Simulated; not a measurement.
# NO (charge -1): search for lower mean-field states in Python

Wanted for NO (charge -1): a search for lower mean-field states.

Program: an electronic-structure code through its Python package. Level of theory: Hartree-Fock/6-31G*. These are calculated values, not measurements.

## 1. Starting point

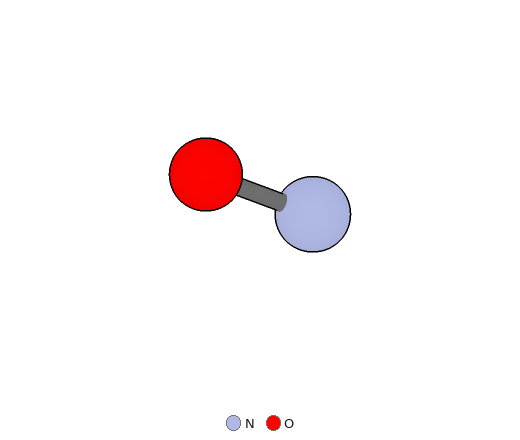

The structure that the script starts from, seen from a chosen angle (nitrogen light blue, oxygen red).

No structure file is read: the coordinates are typed or built in the script.

## 2. The script

File states.py:

```python
'''Does a wider search find a lower mean-field state of NO(-)?'''

import dft as az
from ase import Atoms
import numpy as np

atoms = Atoms(['N', 'O'], positions=[
    (0.0, 0.0, 0.0),
    (0.0, 0.0, 1.355),
])
molecule = az.Crystal.molecule_from_ase(atoms)
symbols = [site.symbol for site in molecule.cartesian_sites]

start = np.array([site.position_ang for site in molecule.cartesian_sites])
for factor in [1.0, 1.3]:
    xyz = (start - start.mean(axis=0)) * factor
    scaled = az.Crystal.molecule()
    for symbol, place in zip(symbols, xyz):
        scaled = scaled.atom(symbol, place.tolist())
    calculation = scaled.calculation()
    calculation = calculation.basis(gaussian='6-31G*').functional('hf')
    calculation = calculation.charge(-1).spin('collinear', total=2)
    for search in ('off', 'standard'):
        try:
            summary = calculation.scf(lower_state_search=search).run(threads=1).report
        except az.DftError as error:
            print(f'x{factor} search {search}: {type(error).__name__}')
            continue
        state = summary['mean_field']['state']
        print(f'all distances x{factor}, search {search:8s} E = {summary["free_energy_ev"]:.5f} eV  <S^2> = {abs(state["spin_squared"]):.3f}  other states met: {len(summary["mean_field"]["others"])}')
```

## 3. The calls as engine input

The package turns the script's settings into the engine's input (first run):

```yaml
crystal:
  periodic: [false, false, false]
  atoms:
    - { symbol: "N", position_ang: [0.0, 0.0, -0.6775] }
    - { symbol: O, position_ang: [0.0, 0.0, 0.6775] }
basis:
  gaussian:
    orbitals: "6-31G*"
hamiltonian:
  xc: hf
magnetization:
  spin_polarized: true
  initial_magnetization: 2.0
total_charge: -1.0
scf:
  lower_state_search: "off"
```

## 4. Running it

The run is started by

```console
$ python states.py
```

What it wrote:

```text
all distances x1.0, search off      E = -3515.76122 eV  <S^2> = 2.028  other states met: 0
all distances x1.0, search standard E = -3515.76122 eV  <S^2> = 2.028  other states met: 0
all distances x1.3, search off      E = -3513.72414 eV  <S^2> = 2.512  other states met: 0
all distances x1.3, search standard E = -3513.72414 eV  <S^2> = 2.512  other states met: 2
```

It took 0.9 s on 1 thread of AMD EPYC 7B13 (Zen 3), shared host; peak memory 0.15 GiB.

## 5. Inputs of later runs

The engine's inputs for the other runs:

Run 2, against run 1:

```diff
@@ -16 +16 @@
-  lower_state_search: "off"
+  lower_state_search: standard
```

Run 3, against run 1:

```diff
@@ -4,2 +4,2 @@
-    - { symbol: "N", position_ang: [0.0, 0.0, -0.6775] }
-    - { symbol: O, position_ang: [0.0, 0.0, 0.6775] }
+    - { symbol: "N", position_ang: [0.0, 0.0, -0.88075] }
+    - { symbol: O, position_ang: [0.0, 0.0, 0.88075] }
```

Run 4, against run 1:

```diff
@@ -4,2 +4,2 @@
-    - { symbol: "N", position_ang: [0.0, 0.0, -0.6775] }
-    - { symbol: O, position_ang: [0.0, 0.0, 0.6775] }
+    - { symbol: "N", position_ang: [0.0, 0.0, -0.88075] }
+    - { symbol: O, position_ang: [0.0, 0.0, 0.88075] }
@@ -16 +16 @@
-  lower_state_search: "off"
+  lower_state_search: standard
```

## 6. What each run gave

The 4 runs, in the order started:

| run | search | energy from run 1 (eV) | <S²> | SCF cycles | CPU time (s) |
| --- | --- | --- | --- | --- | --- |
| 1 | off | 0.0000 | 2.03 | 14 | 0.08 |
| 2 | standard | 0.0000 | 2.03 | 14 | 0.09 |
| 3 | off | 2.0371 | 2.51 | 22 | 0.08 |
| 4 | standard | 2.0371 | 2.51 | 132 | 0.22 |

## 7. Outcome

| quantity | value |
| --- | --- |
| lower state found by the search | none |
| runs compared | 4 |

**Reading.** The search finds no state below that of the single start. All 4 runs converged, in 14 to 132 cycles. What to keep in mind:
- The count of other states can hold repeated and symmetry-equivalent ends of the search; scaling all distances is a test, and for more than two atoms no physical path.
- The run takes the species as open-shell (spin multiplicity 3), which needn't be its ground state.
- Anions want diffuse functions, which this basis lacks.
